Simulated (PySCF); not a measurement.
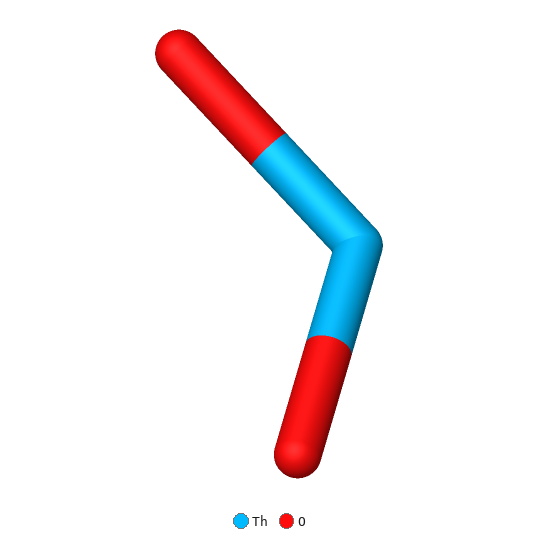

Rendered structure (stick style). Every bond is drawn as one stick, whatever its order.

The species is neutral and a spin singlet. The computed structure is the end point of a PBE0/RSC97/def2-SVP with core potentials optimisation.

Describe the molecule.

Formula ThO₂. The point group is C2v. Coordination: 1 Th bent.

More results for the same structure follow; atom numbers are the same in all pictures, views and colours differ.

**Charges**

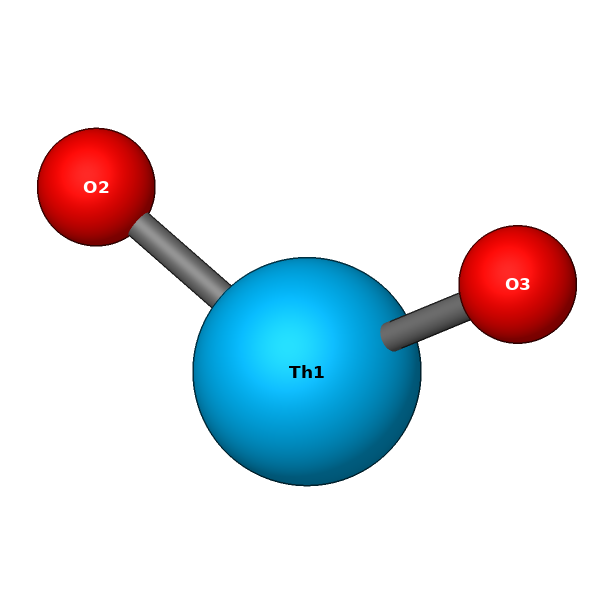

The questions are on atomic polar tensor charges. Level of theory: RKS-based PBE0, Th Stuttgart RSC 1997 with ECP60, O def2-SVP; scalar-relativistic core potentials; density fitting (PySCF 2.14.0).

List the atomic polar tensor charges.

```
atom  value (e)
 Th1       2.21
  O2      −1.10
  O3      −1.10
```

**Electronic properties**

Level of theory: RKS-based PBE0, Th Stuttgart RSC 1997 with ECP60, O def2-SVP; scalar-relativistic core potentials; density fitting (PySCF 2.14.0).

Question: What is the mean static polarisability?

Answer: 42.3 bohr³.

Question: What is the dipole moment?

Answer: 6.79 D.

Question: What is the harmonic zero-point energy?

Answer: 10.7 kJ/mol.

Question: What is the ideal-gas entropy at 298 K (rigid rotor, harmonic)?

Answer: 285.3 J/(mol K).

**Vibrations**

Harmonic vibrations computed with RKS-based PBE0, Th Stuttgart RSC 1997 with ECP60, O def2-SVP; scalar-relativistic core potentials; density fitting (PySCF 2.14.0) at a stationary point of the same level.

Question: How many vibrational modes are there, and where do they lie?

Answer: 3 modes: 154, 796, 845 cm⁻¹.

The search tried a few shapes and spins; others may lie lower.

Timing: the PySCF run behind this (3 atoms in its input) needed 23 s of wall time on 4 threads (processor not recorded).
